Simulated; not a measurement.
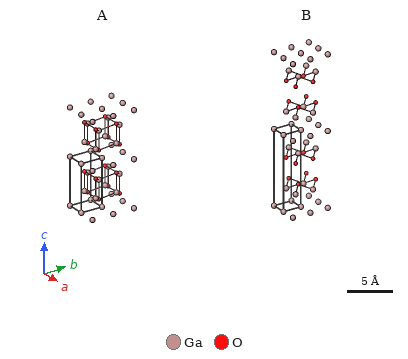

Two geometries of crystalline Ga₃O₂ (built on the A-type sesquioxide_164 type) (coarse preliminary run), drawn at one scale. One is the start of a relaxation, the other its converged end. A ball-and-stick model of the cell of the calculation, repeated 2 × 2 × 2 with one cell outlined, seen slightly off an axis.

Method: DFT PBE, scalar-relativistic, plane waves, PAW. (plane-wave cutoff 420 eV; k-point mesh 6 × 6 × 4; occupations gaussian; smearing width 0.1 eV; no spin polarisation; cell and atoms relaxed; force threshold 0.04 eV/Å; at most 70 steps)

Which one is relaxed?

Answer. Structure B is the relaxed one. Case: anti-A-type sesquioxide type (P-3m1, No. 164). The largest moves relative to the cell, 0.87 Å, are those of Ga atoms. By element the largest moves are Ga 0.87 Å, O 0.86 Å. The drawn cell changes as follows: a = b 3.665 → 3.080 Å (−15.9 %), c 5.702 → 8.923 Å (+56.5 %); the volume changes by +10.6 %. Among the contacts that change: Ga–O 2.281 → 3.584 Å, Ga–O 2.207 → 1.931 Å. Near contacts open: Ga–O (2.28 → 3.58 Å). Bond angles that change, for instance: O–Ga–O 112.3° → 105.8°, Ga–O–Ga 112.3° → 105.8°. The space group stays P-3m1 (No. 164). Over 21 accepted moves (27 points after the start) the energy falls by 3.973 eV per cell of the calculation. Largest force component: 1.1 eV/Å at the start, 0.023 eV/Å at the end. The pressure goes from 14.24 to 0.16 GPa. The line search rejected the trial steps at points 8, 16 of the run, counted from 0. At 4 points the geometry stayed and the basis and grid were re-selected for the new cell (energy shift of 0.144 eV per cell of the calculation at most each time).

The PBE cell relaxation behind this (5 atoms in its input) took 1.7 min (wall time) on one thread of Arm Neoverse V1, with a peak memory of 0.36 GiB. Command: `dft run input.yaml --threads 1 --pin off --max-ram 2560MiB --backend cpu --events-out ev --progress --plain --runs-dir out`. The host was shared with other jobs. The program was a development build.
